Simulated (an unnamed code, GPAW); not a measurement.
# A Pd chain with one Cl atom in line: relaxation, then transmission at several levels, part 2 of 3

How well does a Pd chain with one Cl atom in line conduct once its atoms have relaxed, and how much do cheaper levels lose?

GPAW 26.7.0 and the unnamed code; unnamed-code plane waves; relaxation of the junction with the lead ends held (the session's first sound run).

So far. Step 2 (Relaxation): The relaxation lowered the energy of the cell by 0.380 eV.

### Step 3. Plane waves, PBE

Plane waves give the reference curve, free of the bias of atom-centred orbitals.

This step: unnamed-code plane waves; Landauer transmission by layers, zero bias (unnamed code).

input.yaml

```yaml
crystal:
  lattice:
    - [9.0, 0.0, 0.0]
    - [0.0, 9.0, 0.0]
    - [0.0, 0.0, 41.7672]
  atoms:
    - { symbol: Pd, position: [0.5, 0.5, 0.0299277902] }
    - { symbol: Pd, position: [0.5, 0.5, 0.0897833707] }
    - { symbol: Pd, position: [0.5, 0.5, 0.1496389511] }
    - { symbol: Pd, position: [0.5, 0.5, 0.2094945316] }
    - { symbol: Pd, position: [0.5, 0.5, 0.269350112] }
    - { symbol: Pd, position: [0.5, 0.5, 0.3292056925] }
    - { symbol: Pd, position: [0.5241754996, 0.5614104219, 0.3874168252] }
    - { symbol: Pd, position: [0.4899232894, 0.484578636, 0.4455166053] }
    - { symbol: Cl, position: [0.5053912062, 0.5473390771, 0.4999786277] }
    - { symbol: Pd, position: [0.5052861542, 0.4820059348, 0.5544162302] }
    - { symbol: Pd, position: [0.4892980234, 0.564158343, 0.6125344532] }
    - { symbol: Pd, position: [0.5, 0.5, 0.6707943075] }
    - { symbol: Pd, position: [0.5, 0.5, 0.730649888] }
    - { symbol: Pd, position: [0.5, 0.5, 0.7905054684] }
    - { symbol: Pd, position: [0.5, 0.5, 0.8503610489] }
    - { symbol: Pd, position: [0.5, 0.5, 0.9102166293] }
    - { symbol: Pd, position: [0.5, 0.5, 0.9700722098] }
kpoints:
  mp_grid: { grid: [1, 1, 2] }
hamiltonian:
  xc: pbe
scf:
  occupations: { method: fermi_dirac, width: 0.1 }
output:
  transmission:
    leads: [[0, 1]]
    e_range: [-2, 2]
    de: 0.025
    kmesh: [1, 1]
    reduced_basis: true
  write_potential: true
  write_density: true
  volumetric_format: npy
```

Run with:

```console
dft run input.yaml --threads 4 --pin off --max-ram 8192MiB --backend cpu --events-out ev --progress --plain --runs-dir out
```

Numbers of over 12 decimals in the logs are rounded to 6 here.

What it wrote:

```text
[...]
Crystal: 17 atoms, lattice volume = 3383.143 Å³
Basis set: ecut = 420 eV, 66071 PW (Γ)
Bands: 177, of which v1, the nominal top of the filled ones, is band 148 counted from 1 (147 counted from 0)
Symmetry: 1 space group operations
[...]
k-points: 2
[...]
SCF iter   1: F=—  HF=-112607.301453 eV  |F-HF|=—  |Δ(HF+E_count)|=         —  Δρ=6.84e-3  dr2=6.85e0  ethr=1.77e-3  ⟨swp⟩=10.0  Hψ=1759  notcnv=0  defer=10
[...]
SCF iter  13: F=-112607.114347 eV  HF=-112607.114347 eV  |F-HF|=2.52e-8  |Δ(HF+E_count)|=   1.12e-7  Δρ=8.06e-7  dr2=4.21e-8  ethr=3.39e-11  ⟨swp⟩=35.5  Hψ=1440  notcnv=0
[...]
SCF 1 converged in 13 iterations: F = -112607.114347 eV  dr2 = 4.21e-8
[...]
transmission: 53 of 318 steps passed
transmission: 106 of 318 steps passed
[...]
transmission: 318 of 318 steps passed
WARN: The output density's exchange-correlation potential varies sharply where the density is thin. Do not read a vacuum level from v_tot or v_xc, or from such a field of the output density. On a cell that repeats whose density bears no net charge and no dipole along the vacuum's axis use v_es (v_loc + v_h of the components); under efield.dipole_correction with no amplitude use v_es + v_field, which holds any externa [...]
SCF converged after 13 iterations
Free energy (F): -112607.114347 eV
[...]
Internal energy: -112605.412558 eV  (E = F + TS)
E sigma→0 (E₀):  -112606.263452 eV
Entropy (-TS):   -1.701788 eV (-100.105 meV/atom)
Fermi energy:    -3.505253 eV
[...]
--- Band table (eV) ---
  k-point 0: bands = [... 144 lower, -3.6150, -3.5947, -3.5464, -3.4810, -3.4713, -3.4436, -3.4002, -3.3975, ... 25 higher]
  k-point 1: bands = [... 144 lower, -3.5958, -3.5623, -3.5500, -3.4917, -3.4909, -3.4305, -3.4098, -3.3941, ... 25 higher]
--- Transmission ---
  basis      : 717 plane waves across, 53 finite elements along
  points     : 1, standing for a mesh of 1 x 1
  filling    : by the input's occupations and mesh, since the crystals that have channels conduct as metals do. If one of these is a semiconductor, that mesh has misplaced its level
  energies   : 161 from -2.000000 to 2.000000 eV about the Fermi level, 0.025000 eV apart; the leads are filled to 0.000000 eV, and channels, transmission and decay are at 0.000000 eV
  crystal 0  : Pd1, at the sites [0, 1], period 2.5000 Å, over 30.00 Å; its Hamiltonian steps by up to 0.4 meV
    offset         : up to 0.0000 Å between an atom of the period and one for which it stands
    filled         : 10.9 meV under the level at which it is neutral
    channels       : 4.000000e0 a spin
    conductance    : 3.8154e14 S/m² at 300 K; may be off by some 0.0 % by where its bands' edges are placed, 0.1 % from the distance to neutral
  junction   : crystal 0 to crystal 0, 0.70 to 39.97 Å
    transmission   : 1.772351e0 a spin
    error estimate : 4.755965e-4 a spin from the reduction of the transverse basis, at the most 6.098895e-3 at -1.125000 eV
    conductance    : 1.6589e14 S/m² at 300 K (1.6604e14 on every other energy)
    error estimate : 0.1 % from the energy spacing and 0.0 % from band edges of the leads and from resonances (wavevectors taken as independent; lower de), 0.0 % from the reduction of the transverse basis, 0.3 % from the steps of its leads' Hamiltonians or their offsets (lay more layers), 4.5 % from the distance to neutral
    resistance     : 3.4068e-3 Ω µm² beyond half of each lead's own
```

The job ended after 2.3 min (4 threads of Arm Neoverse V1, shared host; peak memory 5.1 GiB; 6.6 min of CPU time).

Reading the cycles: dr2 is the Hartree energy of the density residual (eV), the measure of convergence; HF is the Harris–Foulkes estimate of the energy, which meets the free energy F at convergence.

Numbers from this step:

```yaml
free_energy: -112607.1143 eV
lead_level: 0 eV from the Fermi level
transmission_at_the_fermi_level_one_spin: 1.772
open_channels_of_the_lead_at_the_fermi_level_one_spin: 4
step_of_the_potential_along_the_lead: 0.4 meV
offset_of_the_lead: 0 Å
filling_of_the_lead_less_its_bulk_value_in_size: 10.9 meV
conductance: 1.734 G₀
```

One spin. The transmission, zone mean by energy, zero at the Fermi level:

```tsv
energy (eV)	transmission, zone mean
-2.000	0.647
-1.800	1.07
-1.600	1.44
-1.400	1.81
-1.200	1.84
-1.150	2.04
-1.000	1.69
-0.800	2.21
-0.700	2.50
-0.600	1.63
-0.400	2.12
-0.200	2.57
0.000	1.77
0.200	0.334
0.400	0.252
0.600	0.235
0.800	0.234
1.000	0.240
1.200	0.247
1.400	0.256
1.600	0.265
1.800	0.278
2.000	0.293
```

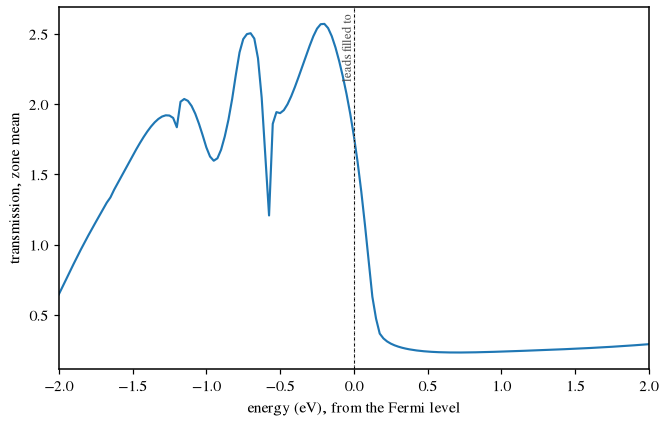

Transmission, zone mean, plotted against energy.

One spin. Open channels, zone mean against energy, zero at the Fermi level:

```tsv
energy (eV)	open channels, zone mean
-2.000	3
-1.500	3
-1.000	5
-0.500	4
0.000	4
0.500	1
1.000	1
1.500	1
2.000	1
```

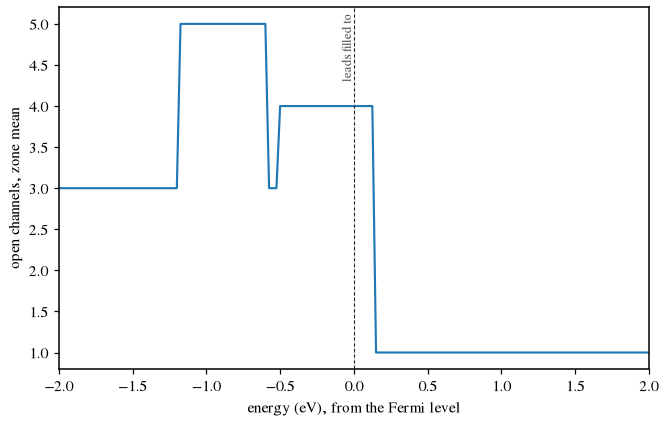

Open channels, zone mean, plotted against energy.

Crystal 0, spin -, k parallel (0, 0); distinct values, listed up to 1.5 1/Å. The Im kz of the slowest decaying states by energy, zero at the Fermi level:

```tsv
energy (eV)	decay 1 (Å⁻¹)	decay 2 (Å⁻¹)	decay 3 (Å⁻¹)	decay 4 (Å⁻¹)
-2.000	0.728	0.817	0.818	1.35
-1.500	0.538	0.539	0.595	1.30
-1.000	0.418	1.25	1.26	1.37
-0.500	0.274	0.274	1.20	1.21
0.000	0.658	0.658	1.15	1.15
0.500	0.205	0.205	0.266	0.826
1.000	0.289	0.289	0.411	0.933
1.500	0.324	0.324	0.509	0.958
2.000	0.327	0.327	0.581	0.884
```

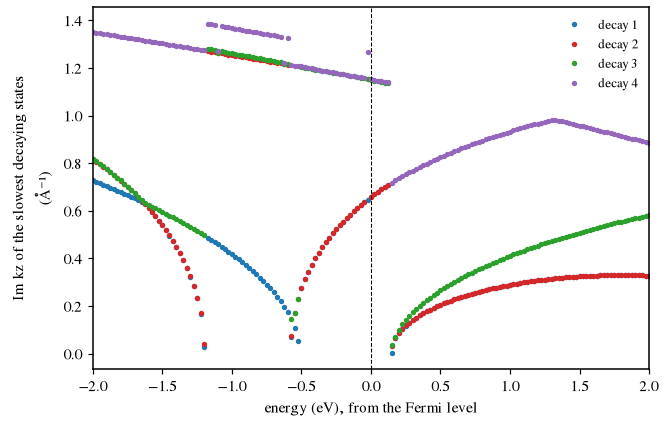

Im kz of the slowest decaying states, plotted against energy.

Crystal 0, spin -, k parallel (0, 0). Re kz of states that move upwards against energy, zero at the Fermi level:

```tsv
energy (eV)	channel 1 (Å⁻¹)	channel 2 (Å⁻¹)	channel 3 (Å⁻¹)	channel 4 (Å⁻¹)	channel 5 (Å⁻¹)
-2.000	-0.781	-0.780	0.603	-	-
-1.500	-0.615	-0.615	0.689	-	-
-1.000	-0.470	-0.470	0.492	0.493	0.783
-0.500	-0.325	-0.324	0.0777	0.899	-
0.000	-0.141	-0.140	0.425	1.08	-
0.500	0.584	-	-	-	-
1.000	0.695	-	-	-	-
1.500	0.781	-	-	-	-
2.000	0.853	-	-	-	-
```

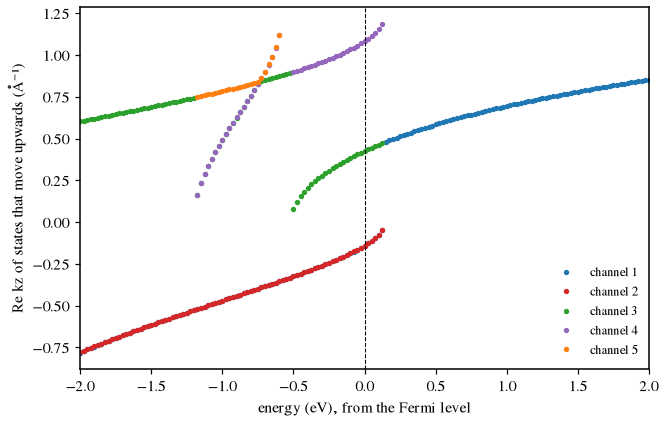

Re kz of states that move upwards, plotted against energy.

The electrostatic potential energy of an electron (with the applied field's), less the Fermi level, planar mean oscillates, so the rows of the table below give means over windows of 2.47 Å about each position, cut where the curve ends. Its first 14 maxima inside the range that stand out by 2 % of the span (Å: eV): 2.5: 5.04, 4.9: 5.03, 7.5: 5.04, 10.0: 5.03, 12.5: 5.04, 14.9: 5.03, 17.4: 4.96, 19.9: 5.20, 21.9: 5.20, 24.4: 4.96, 26.8: 5.03, 29.3: 5.04, 31.8: 5.03, 34.2: 5.04. Its first 14 minima: 1.3: 3.42, 3.8: 3.41, 6.2: 3.41, 8.7: 3.42, 11.3: 3.41, 13.8: 3.43, 16.2: 3.42, 18.6: 3.44, 20.9: 4.15, 23.2: 3.44, 25.5: 3.42, 28.0: 3.43, 30.5: 3.41, 33.1: 3.42.

Table of electrostatic potential energy of an electron (with the applied field's), less the Fermi level, planar mean by z; means over each step:

```tsv
z (Å)	electrostatic potential energy of an electron (with the applied field's), less the Fermi level, planar mean (eV)
1.24	4.28
3.71	4.28
6.17	4.28
8.64	4.28
11.11	4.27
13.58	4.29
16.05	4.27
18.52	4.30
20.99	4.76
23.46	4.28
25.93	4.27
28.40	4.29
30.87	4.27
33.34	4.28
35.81	4.28
38.28	4.28
40.75	4.15
```

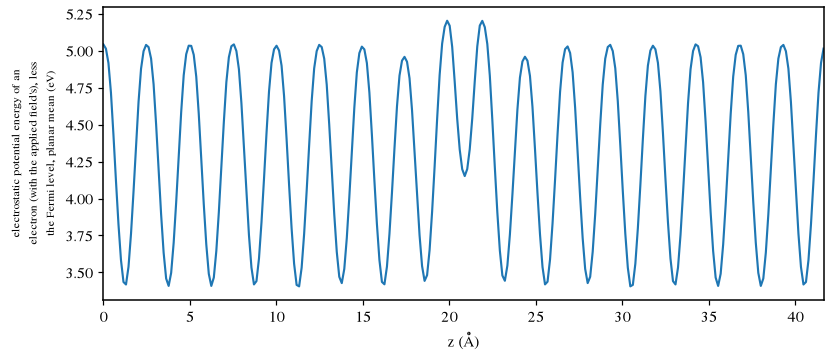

Electrostatic potential energy of an electron (with the applied field's), less the Fermi level, planar mean, plotted against z.

The valence density, planar mean oscillates, so the rows of the table below give means over windows of 2.47 Å about each position, cut where the curve ends. Its first 14 maxima inside the range that stand out by 2 % of the span (Å: e/Å³): 1.3: 0.210, 3.8: 0.211, 6.2: 0.211, 8.7: 0.210, 11.3: 0.209, 13.8: 0.211, 16.2: 0.209, 18.6: 0.210, 20.9: 0.0588, 23.2: 0.210, 25.5: 0.209, 28.0: 0.211, 30.5: 0.209, 33.1: 0.210. Its first 14 minima: 2.5: 0.0149, 4.9: 0.0151, 7.5: 0.0149, 10.0: 0.0148, 12.5: 0.0148, 14.9: 0.0163, 17.4: 0.0153, 19.7: 0.0171, 22.0: 0.0171, 24.4: 0.0153, 26.8: 0.0162, 29.3: 0.0148, 31.8: 0.0148, 34.2: 0.0149.

The valence density, planar mean by z; means over each step:

```tsv
z (Å)	valence density, planar mean (e/Å³)
1.24	0.0898
3.71	0.0898
6.17	0.0898
8.64	0.0898
11.11	0.0897
13.58	0.0899
16.05	0.0903
18.52	0.0898
20.99	0.0385
23.46	0.0899
25.93	0.0905
28.40	0.0897
30.87	0.0896
33.34	0.0897
35.81	0.0897
38.28	0.0897
40.75	0.103
```

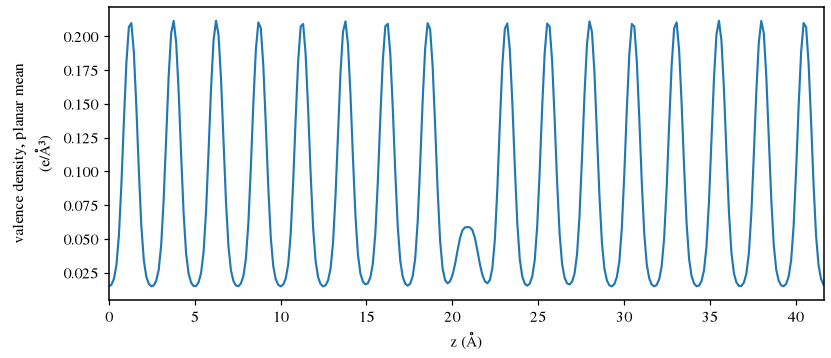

Valence density, planar mean against z.

T at the Fermi level is 1.77 of 4 open channels a spin.

### Step 4. GPAW, dzp

Localised orbitals split the wire into layers that couple to their neighbours alone, which is what the Green's function method needs; double zeta with polarisation is the usual level for numbers.

This step: GPAW LCAO, PAW setups; Landauer transmission from Green's functions with principal layers (ASE), zero bias (GPAW 26.7.0).

run.py

```python
import json
import numpy as np
from ase import Atoms
from ase.transport.calculators import TransportCalculator
from gpaw import GPAW, FermiDirac
from gpaw.lcao.tools import get_lcao_hamiltonian
from scipy.linalg import eigh

# The junction with lead layers at both ends, along the third cell vector
device = Atoms(
    ['Pd', 'Pd', 'Pd', 'Pd', 'Pd', 'Pd', 'Pd', 'Pd', 'Cl', 'Pd', 'Pd', 'Pd', 'Pd', 'Pd', 'Pd', 'Pd', 'Pd'],
    positions=[
        [4.50000, 4.50000, 1.25000],
        [4.50000, 4.50000, 3.75000],
        [4.50000, 4.50000, 6.25000],
        [4.50000, 4.50000, 8.75000],
        [4.50000, 4.50000, 11.25000],
        [4.50000, 4.50000, 13.75000],
        [4.71758, 5.05269, 16.18132],
        [4.40931, 4.36121, 18.60798],
        [4.54852, 4.92605, 20.88271],
        [4.54758, 4.33805, 23.15641],
        [4.40368, 5.07743, 25.58385],
        [4.50000, 4.50000, 28.01720],
        [4.50000, 4.50000, 30.51720],
        [4.50000, 4.50000, 33.01720],
        [4.50000, 4.50000, 35.51720],
        [4.50000, 4.50000, 38.01720],
        [4.50000, 4.50000, 40.51720]],
    cell=[[9.0, 0.0, 0.0], [0.0, 9.0, 0.0], [0.0, 0.0, 41.7672]],
    pbc=True)

# One principal layer of the lead: the first 5 atoms of the device
lead = Atoms(
    ['Pd', 'Pd', 'Pd', 'Pd', 'Pd'],
    positions=[
        [4.50000, 4.50000, 1.25000],
        [4.50000, 4.50000, 3.75000],
        [4.50000, 4.50000, 6.25000],
        [4.50000, 4.50000, 8.75000],
        [4.50000, 4.50000, 11.25000]],
    cell=[[9.0, 0.0, 0.0], [0.0, 9.0, 0.0], [0.0, 0.0, 12.5]],
    pbc=True)

settings = dict(mode='lcao', basis='dzp', xc='PBE', h=0.2,
                occupations=FermiDirac(0.1), maxiter=250,
                mixer=dict(beta=0.1, nmaxold=8, weight=100.0),
                convergence=dict(density=0.0001))
energies = np.arange(-2, 2 + 1e-9, 0.025)
eta = 0.0001
n1, n2 = 1, 1
# k and -k transmit alike, so half of the mesh across the current serves
mesh = [(i, j) for i in range(n1) for j in range(n2) if (i, j) <= (-i % n1, -j % n2)]
weights = np.array([1 if (i, j) == (-i % n1, -j % n2) else 2 for i, j in mesh]) / (n1 * n2)

# [... helper functions left out ...]
fermi_lead = ground_state(lead, (1, 1, 9), 'lead.txt')
fermi_device = ground_state(device, (1, 1, 2), 'device.txt')
# [... loop over the mesh left out, but for ...]
        # Shift the lead onto the potential of the device's first layer
        shift = ((H[:, 0, 0] - H0[:, 0, 0]) / S0[0, 0]).real.mean()
# [...]
kT = 8.617333e-5 * 300
bias = [0.1, 0.2, 0.5, 1.0, 1.5, 2.0]
# [... integrals and printing left out ...]
```

Run with:

```console
OMP_NUM_THREADS=1 OPENBLAS_NUM_THREADS=1 python run.py
```

What it wrote:

```text
basis functions: device 445, principal layer 135
Fermi level: lead -4.0202 eV, device -4.0360 eV; lead shifted by -0.0003 eV
largest coupling past the next layer 1.07e-04 eV, largest misfit of the first layer 0.039 eV
  E-E_F (eV)   T (one spin)  channels
    -2.000    6.1522e-01    3.0000
    -1.975    6.6699e-01    3.0000
    -1.950    7.2044e-01    3.0000
    -1.925    7.7477e-01    3.0000
    -1.900    8.2959e-01    3.0000
    -1.875    8.8352e-01    3.0000
    -1.850    9.3685e-01    3.0000
    -1.825    9.8916e-01    3.0000
    -1.800    1.0403e+00    3.0000
    -1.775    1.0905e+00    3.0000
    -1.750    1.1396e+00    3.0000
    -1.725    1.1881e+00    3.0000
    -1.700    1.2360e+00    3.0000
    -1.675    1.2836e+00    3.0000
    -1.650    1.3311e+00    3.0000
    -1.625    1.3787e+00    3.0000
[...]
1.825    2.6314e-01    1.0000
     1.850    2.6482e-01    1.0000
     1.875    2.6655e-01    1.0000
     1.900    2.6833e-01    1.0000
     1.925    2.7015e-01    1.0000
     1.950    2.7202e-01    1.0000
     1.975    2.7393e-01    1.0000
     2.000    2.7589e-01    1.0000
conductance at 300 K: 1.6291 G0 a cell; thermopower 34.98 uV/K
current from the zero-bias T(E) at 0.1 V: 12.529 uA
current from the zero-bias T(E) at 0.2 V: 24.582 uA
current from the zero-bias T(E) at 0.5 V: 58.197 uA
current from the zero-bias T(E) at 1.0 V: 103.31 uA
current from the zero-bias T(E) at 1.5 V: 151.54 uA
current from the zero-bias T(E) at 2.0 V: 190.09 uA
```

Numbers from this step:

- conductance: 1.629 G₀
- largest coupling past the next principal layer: 1.07e-4 eV
- largest misfit of the first principal layer: 0.03938 eV
- shift that aligns the lead: -3.36e-4 eV
- basis functions of the junction: 445
- basis functions of a principal layer: 135
- transmission at the Fermi level (one spin): 1.669

One spin. Table of transmission, zone mean by energy, zero at the Fermi level:

```tsv
energy (eV)	transmission, zone mean
-2.000	0.615
-1.800	1.04
-1.600	1.43
-1.400	1.80
-1.200	2.01
-1.175	2.01
-1.000	1.96
-0.800	1.67
-0.600	2.59
-0.400	1.89
-0.200	2.60
0.000	1.67
0.200	0.305
0.400	0.237
0.600	0.222
0.800	0.221
1.000	0.225
1.200	0.232
1.400	0.240
1.600	0.250
1.800	0.261
2.000	0.276
```

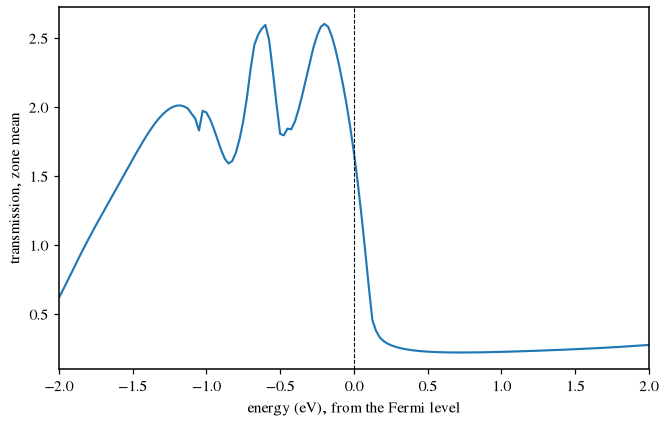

Transmission, zone mean against energy.

Crossings of the lead's bands, unfolded to its shortest repeat. Open channels, zone mean against energy, zero at the Fermi level:

```tsv
energy (eV)	open channels, zone mean
-2.000	3
-1.800	3
-1.600	3
-1.400	3
-1.200	3
-1.000	5
-0.800	5
-0.600	5
-0.400	4
-0.200	4
0.000	4
0.200	1
0.400	1
0.600	1
0.800	1
1.000	1
1.200	1
1.400	1
1.600	1
1.800	1
2.000	1
```

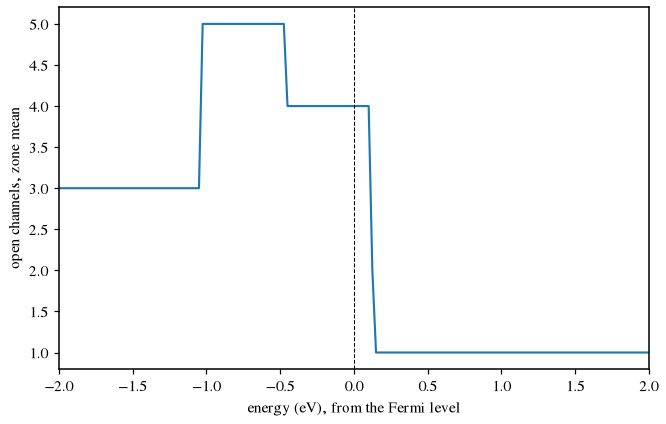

Open channels, zone mean against energy.

Not self-consistent under bias; the bias window is split evenly. The current through one cell, from the zero-bias transmission by bias:

```tsv
bias (V)	current through one cell, from the zero-bias transmission (μA)
0.100	12.5
0.200	24.6
0.500	58.2
1.000	103
1.500	152
2.000	190
```

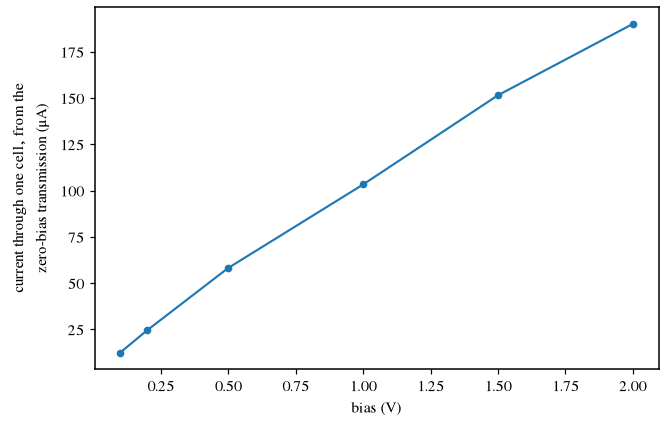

Current through one cell, from the zero-bias transmission, plotted against bias.

The transmission of the three most open eigenchannels by energy, zero at the Fermi level:

```tsv
energy (eV)	channel 1	channel 2	channel 3
-2.000	0.293	0.203	0.120
-1.500	0.752	0.543	0.324
-1.000	0.721	0.632	0.607
-0.500	0.941	0.737	0.127
0.000	0.658	0.571	0.437
0.500	0.227	7.7e-7	0
1.000	0.225	8.1e-7	0
1.500	0.245	8.5e-7	0
2.000	0.276	8.9e-7	0
```

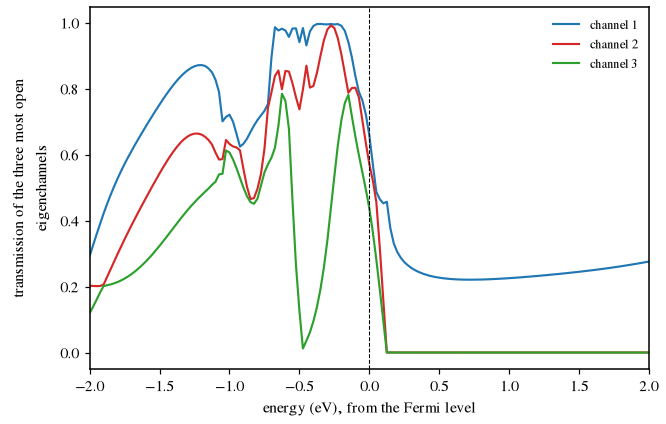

Transmission of the three most open eigenchannels against energy.

At the Fermi level T is 1.67 against 1.77 in plane waves. Couplings past the next layer reach 1.1e-4 eV, small enough to drop; the matrix elements of the cell's first layer differ from the bulk lead's by up to 0.039 eV. That layer keeps its own values in the calculation, and only beyond it is the lead taken as perfect. The Fermi levels of lead and junction count from different zeros of potential, one for each periodic cell; with both set to zero, the small remaining shift is what aligns them. By hand: G = 1.629 × 77.48 μS = 126 μS, a resistance of 7.92 kΩ; at 0.1 V a linear junction would pass 12.6 μA, and the integral over the bias window gives 12.5 μA.

[end of part 2 of 3]

[Logs are printed without paths, hosts, clocks, repeated set-up lines and the standing remarks that a program may print on its own settings, such as how far it seeks lower states.]

[Hosts, paths, dates, database ids (printed as entryN), source tags and the programs' standing remarks are cut or masked in the printed files.]
